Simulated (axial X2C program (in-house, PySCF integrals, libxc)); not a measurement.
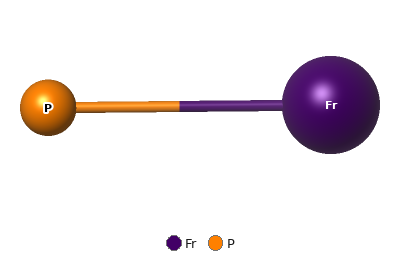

Figure 1. The molecule at the reference distance of 3.329 Å.

**Relativistic diatomic calculation, with input and output: FrP**

- system: FrP, single determinant with Ω = 1.
- method: PBE0, two-component X2C with atomic mean-field Coulomb and Gaunt terms, Fr dyall-cv3z, P dyall-v3z (cores contracted) (axial X2C program (in-house, PySCF integrals, libxc))

**Input**
```
{"zs": [87, 15], "q": 0, "bas": ["dyall-cv3z", "dyall-v3z"], "levels": ["PBE0", "HF", "TPSS"], "cc": true, "r0": 3.2, "thr": -2.0, "nmax": 90, "npts": 10, "nst": 2, "ntry": 6}
```

The line is the task of a batch: nuclear charges, charge, bases, the levels to run, a first guess of the distance and further settings. This report covers PBE0 with spin-orbit coupling. The log is that of the reference distance 3.329 Å, started from orbitals converged before.

Hardware: 1 thread of AMD EPYC (Zen 5), 24 GiB of memory available, shared host.

The run was one of a batch that the task file lists, launched with:
```bash
python <driver script> task.json out
```

**Output**
```
two-component X2C + atomic mean field  PBE0
basis functions 227  fitting functions 1218  grid points 5084
iter        total energy     max residual
   1     -24622.578624101     2.13e-05
   2     -24622.578624101     1.46e-06
converged
one-electron -33932.65007186  Coulomb 9589.78292010  exact exchange -113.75623763  xc functional -348.37700446  nuclear repulsion 207.44255339  atomic mean-field constant -25.02078364
```

**The points of the curve**

| R (Å) | E (hartree) | dipole (D; origin at the first atom, positive when the second is positive) | highest filled (eV) | lowest empty (eV) |
| --- | --- | --- | --- | --- |
| 2.896 | −24622.565149 | −7.40 | −3.68 | −1.54 |
| 3.029 | −24622.573060 | −8.04 | −3.68 | −1.39 |
| 3.129 | −24622.576422 | −8.48 | −3.66 | −1.29 |
| 3.229 | −24622.578145 | −8.89 | −3.63 | −1.26 |
| 3.329 | −24622.578624 | −9.27 | −3.60 | −1.31 |
| 3.446 | −24622.578015 | −9.68 | −3.55 | −1.37 |
| 3.562 | −24622.576515 | −10.04 | −3.50 | −1.43 |
| 3.712 | −24622.573726 | −10.43 | −3.43 | −1.51 |
| 3.895 | −24622.569600 | −10.74 | −3.35 | −1.59 |
| 4.161 | −24622.563236 | −10.83 | −3.26 | −1.69 |

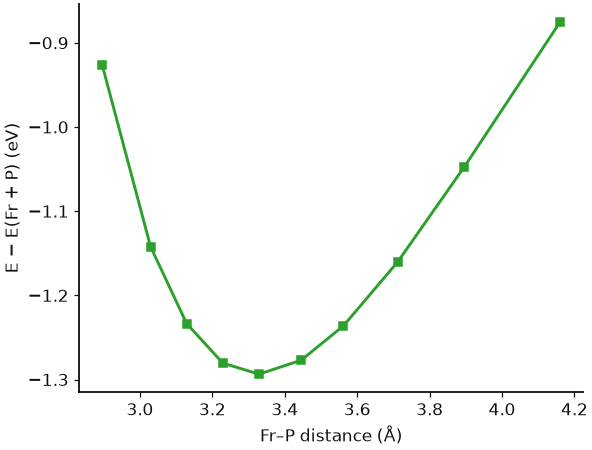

Figure 2. Energy at 10 bond lengths, for one set of occupations held fixed; the line joins the points. A polynomial of degree 6 through 9 points gives rₑ = 3.325 Å, ωₑ = 160.2 cm⁻¹, ωₑxₑ = 0.57 cm⁻¹ and Bₑ = 0.05606 cm⁻¹. The minimum lies 1.29 eV below Fr + P, each computed as one determinant at the same level.

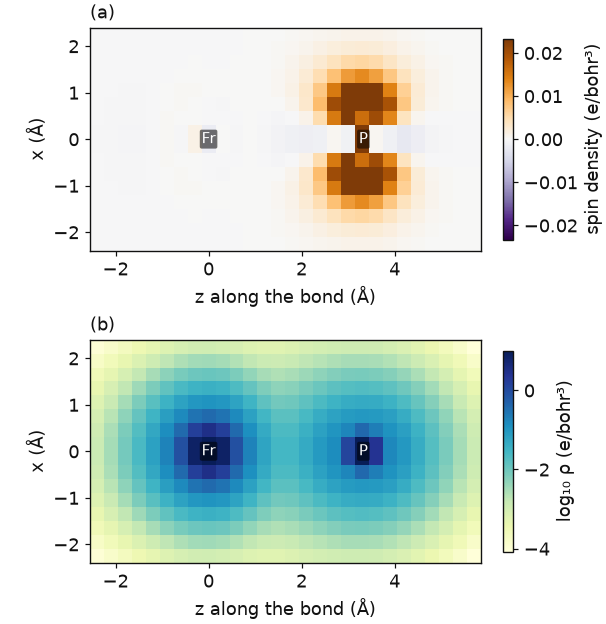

Figure 3. (a) spin density; (b) electron density on a logarithmic scale, in a plane that holds the axis, at 3.33 Å, on points 0.3 Å apart (one half computed, the other mirrored); the structure near the nuclei is finer than these points.

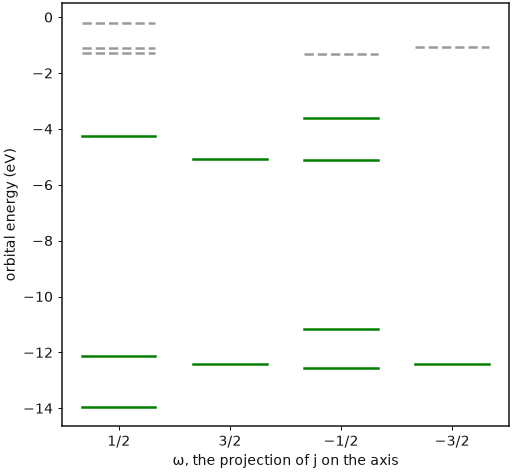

Figure 4. Orbital energies near the frontier at 3.33 Å, filled (solid) and empty (dashed). The highest filled spinor (−1/2; 77 % P p, 14 % Fr s) lies at −3.60 eV, the lowest empty one (−1/2; 73 % Fr s, 15 % Fr p) at −1.31 eV.

**Key numbers**

- outcome: converged
- bond length rₑ: 3.325 Å
- ωₑ: 160.2 cm⁻¹
- energy at the minimum: −24622.57862 hartree
- depth below the fragments: 1.29 eV
- wall time: 8.3 s
- peak memory: 0.99 GiB
